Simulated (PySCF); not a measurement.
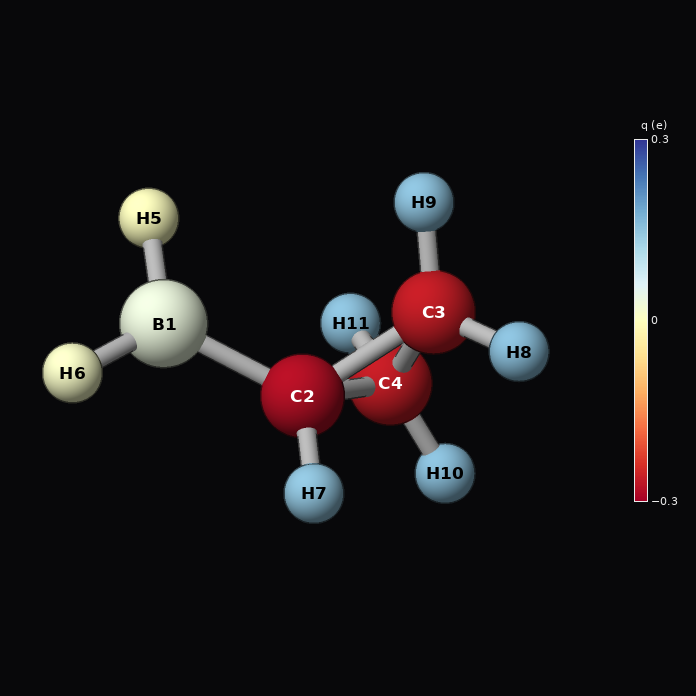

Atoms are coloured by their IAO charges. Computed geometry: GFN2-xTB optimisation. No frequency run is at hand to confirm it as a minimum. Method: PBE0/pcSseg-1, gas phase (PySCF 2.14.0).

List the IAO charges.

```tsv
atom	value (e)
B1	0.03
C2	−0.28
C3	−0.26
C4	−0.26
H5	0.00
H6	0.01
H7	0.15
H8	0.15
H9	0.15
H10	0.15
H11	0.15
```

The geometry is semi-empirical. Around B such bond lengths and angles can be off by a tenth of an ångström or more and by several degrees, and values that hang on the shape move with them.

Timing: the PBE0/pcSseg-1 NMR shielding run behind this (11 atoms in its input) took 6 s of wall time on one thread (processor not recorded).
